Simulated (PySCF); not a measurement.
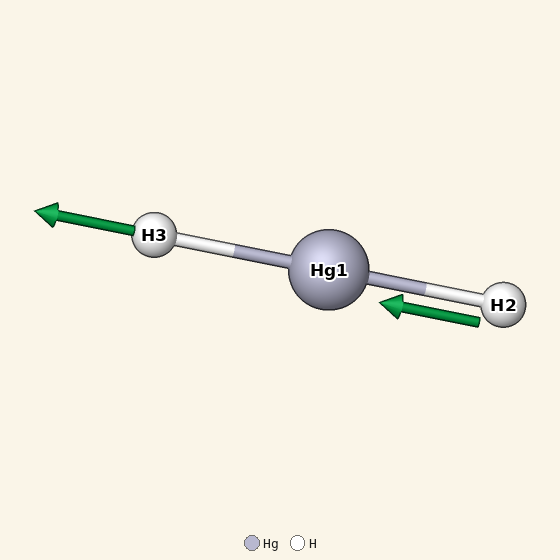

The arrows show one normal mode. Harmonic vibrations computed with RKS-based PBE0, Hg def2-TZVP with ECP60, H def2-TZVP; scalar-relativistic core potentials; density fitting (PySCF 2.14.0) at a stationary point of the same level.

What kind of motion is it?

Mostly out-of-phase stretching of 2 Hg–H bonds.

At what wavenumber does it lie?

1952 cm⁻¹, symmetry σu+ in D∞h, infrared intensity 444 km/mol; it is mode 3 of 4 counted from the lowest.

The PySCF run behind this (3 atoms in its input) took 5 s (wall time) on 2 threads of AMD EPYC 7R43 (Zen 3). The host was shared, so the time is rough.
